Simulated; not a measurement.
**Run report: Te, single-point calculation**

System: Te (Fd-3m, 2 atoms in the cell).
Method: DFT, PBEsol, all-electron datasets made for the crystal.

The run did not end well. Figures and captions count atoms from 1; the log counts them from 0 in places.

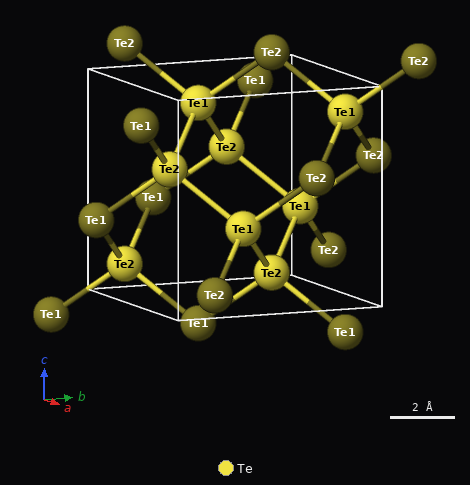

Figure 1. The structure (ball-and-stick view of the cell 4 times as large as that of the calculation, set on its symmetry axes, seen slightly off an axis; neighbours outside the cell are drawn fainter; atoms are numbered from 1 in the order of the input). An atom can appear more than once, as a periodic image. Near neighbours in the periodic cell (some may lie outside the picture): Te has 4 Te at 3.06 Å.

### The input
```yaml
crystal:
  lattice:
    - [0.0, 3.5288309566, 3.5288309566]
    - [3.5288309566, 0.0, 3.5288309566]
    - [3.5288309566, 3.5288309566, 0.0]
  atoms:
    - { symbol: Te, position: [-0.125, -0.125, -0.125] }
    - { symbol: Te, position: [0.125, 0.125, 0.125] }
kpoints:
  mp_grid: { grid: [10, 10, 10] }
scf:
  occupations: { method: fermi_dirac, width: 0.1 }
  lower_state_search: full
hamiltonian:
  xc: pbesol
  pseudopotentials: { kind: all_electron, datasets: crystal }
output:
  forces: true
  stress: true
  eigenvalues: true
```

Run as:
```bash
dft run input.yaml --threads 1 --pin off --max-ram 2048MiB --backend cpu --events-out ev --progress --plain --runs-dir out
```

### Output
```
hamiltonian.pseudopotentials.datasets: crystal makes datasets for this crystal and solves the spheres of its atoms anew in each pass: cutoff 120.0 eV, the density's 720.0 eV; recipe ad6840a9d5f1.33, for an error of 0.50 meV an atom under PBE, 1.0 meV for the cell; an energy difference from a run of another recipe may be off by several times the error for the cell, under r2SCAN by more, where some 0.1 meV an atom stays at smaller errors; Te in spheres of 1.376 Å, 6 of its electrons in bands, 10 on its site; only band paths and densities of states list, in semicore columns, the levels of the semicore shells that are solved separately: 4d of Te
the run goes by scf.lower_state_search full: where its kind and settings allow, a search for a lower-energy state can add stability tests and further SCF calculations, which can take many times as long as the SCF (see the manual's entry of the key); standard usually adds fewer, off none
Engine: dft, aarch64-unknown-linux-gnu
Pseudopotentials: kind: all_electron
Pseudopotential: Te, paw, valence charge 16, recommended cutoff 120 eV (normal), crystal/all_electron/pbesol/scalar/gaussian/Te, Koelling and Harmon's equation, gaussian nucleus
Functional definition: PBEsol
  exchange = pbesol_x
  correlation = pbesol_c
Crystal: 2 atoms, lattice volume = 87.887 Å³
Basis set: ecut = 120 eV, 259 PW (Γ), exchange–correlation on 48×48×48 points (8 copies of the dense FFT grid, shifted against one another)
Bands: 10, of which v1, the nominal top of the filled ones, is band 6 counted from 1 (5 counted from 0)
Symmetry: 48 space group operations
Space group: Fd-3m (ITA 227), of the structure as read, at distance tolerance 4.4e-5 Å
k-points: 47 of 1000
Non-local potential: Te, projectors of the file, l = 0: 1, l = 1: 2
PAW form: soft (Blöchl's): semilocal exchange-correlation on the pseudo side does not see the compensation charge
PAW one-centre angular grid: Te, 110 points (default); XC on its mesh's 1857 points in the sphere
Initial density: superposition of atomic densities (neutral atoms: chi_scale 0, normalization atom)
Initial wavefunctions: pseudopotential atomic-orbital guess
Functional: x = pbesol(κ = 0.804, μ = 0.12345679012345678), c = pbesol(β = 0.046)
iter 1 solved again at ethr=5.25e-4 eV; its pass at ethr=1.00e-1 eV (dr2=6.30e-2 eV) is discarded
SCF iter   1: F=—  HF=-369610.929548 eV  |F-HF|=—  |Δ(HF+E_count)|=         —  Δρ=7.01e-3  dr2=3.87e-2  ethr=5.25e-4  ⟨swp⟩=7.9  Hψ=3695  notcnv=0
preconditioner: auto → Kerker (q_TF=auto, 1.958 Å⁻¹)  [metal: Δε(μ)=0.029 eV  Ē_g=8.657 eV  σ=0.100 eV  W_gap=0.07  n_scr=14 (ndim 8)  ℏωp=13.7 eV  f_vac=0.005  D(μ)=1.97/eV (n_scr^D=14)]
SCF iter   2: F=—  HF=-369610.920814 eV  |F-HF|=—  |Δ(HF+E_count)|=   8.73e-3  Δρ=4.25e-3  dr2=1.45e-2  ethr=3.23e-4  ⟨swp⟩=2.1  Hψ=833  notcnv=0
iter 3 solved again at ethr=2.62e-6 eV; its pass at ethr=1.21e-4 eV (dr2=3.14e-4 eV) is discarded
SCF iter   3: F=—  HF=-369610.918401 eV  |F-HF|=—  |Δ(HF+E_count)|=   2.41e-3  Δρ=5.60e-4  dr2=3.23e-4  ethr=2.62e-6  ⟨swp⟩=2.9  Hψ=2036  notcnv=0
SCF iter   4: F=—  HF=-369610.918397 eV  |F-HF|=—  |Δ(HF+E_count)|=   3.80e-6  Δρ=2.39e-4  dr2=7.55e-5  ethr=2.62e-6  ⟨swp⟩=2.0  Hψ=801  notcnv=0
SCF iter   5: F=—  HF=-369610.918412 eV  |F-HF|=—  |Δ(HF+E_count)|=   1.47e-5  Δρ=5.14e-5  dr2=6.87e-6  ethr=6.29e-7  ⟨swp⟩=2.0  Hψ=798  notcnv=0
SCF iter   6: F=—  HF=-369610.918420 eV  |F-HF|=—  |Δ(HF+E_count)|=   7.93e-6  Δρ=1.54e-5  dr2=4.08e-7  ethr=5.72e-8  ⟨swp⟩=3.0  Hψ=993  notcnv=0
SCF iter   7: F=-369610.918421 eV  HF=-369610.918421 eV  |F-HF|=3.45e-8  |Δ(HF+E_count)|=   9.40e-7  Δρ=3.04e-6  dr2=1.31e-8  ethr=3.40e-9  ⟨swp⟩=3.0  Hψ=1038  notcnv=0
SCF 1 converged in 7 iterations: F = -369610.918455 eV  dr2 = 1.31e-8
  Residual-converged pass: ⟨swp⟩=3.4  Hψ=1075  notcnv=0  max |occ|·‖R‖ = 5.2e-6 eV (tolerance 5.3e-6 eV)  dr2=1.26e-8  dr2_onsite=4.71e-9  max |Δocc| = 7.0e-9
  greatest PAW one-centre occupation: 0.839 electrons in one spin orbital (limit 2), on the Te atom at site 1 (counted from 0), in its partial waves of l = 0
Symmetry: 1 space group operations
k-points: 504 of 1000 (time reversal used)
Initial density: read from a saved state, or passed on in memory by an earlier SCF of this step, an earlier step, the calling program or the single point that the run made first
iter 1 solved again at ethr=1.22e-10 eV; its pass at ethr=1.00e-1 eV (dr2=3.80e-3 eV) is discarded
SCF iter   1: F=—  HF=-369610.918421 eV  |F-HF|=—  |Δ(HF+E_count)|=         —  Δρ=3.60e-6  dr2=1.41e-8  ethr=1.22e-10  ⟨swp⟩=7.2  Hψ=108266  notcnv=0
preconditioner: auto → Kerker (q_TF=auto, 1.958 Å⁻¹)  [metal: Δε(μ)=0.028 eV  Ē_g=8.639 eV  σ=0.100 eV  W_gap=0.07  n_scr=14 (ndim 8)  ℏωp=13.7 eV  f_vac=0.004  D(μ)=1.97/eV (n_scr^D=14)]
SCF iter   2: F=-369610.918421 eV  HF=-369610.918421 eV  |F-HF|=1.84e-8  |Δ(HF+E_count)|=   4.02e-8  Δρ=2.38e-6  dr2=8.24e-9  ethr=1.18e-10  ⟨swp⟩=2.2  Hψ=8621  notcnv=0
SCF 2 converged in 2 iterations: F = -369610.918455 eV  dr2 = 8.24e-9
```

### What the run reported

- outcome: stopped at the time limit
- space group (tolerance 0.01 Å): Fd-3m (227)
- hardware: 1 thread of Arm Neoverse V1, 24 GiB of memory available, shared host
- wall time: 2.2 min
- peak memory: 0.67 GiB

### What went wrong

Settings chosen away from the usual ones: scf.lower_state_search = "full". The run was cut off by its time limit, so the output is incomplete.
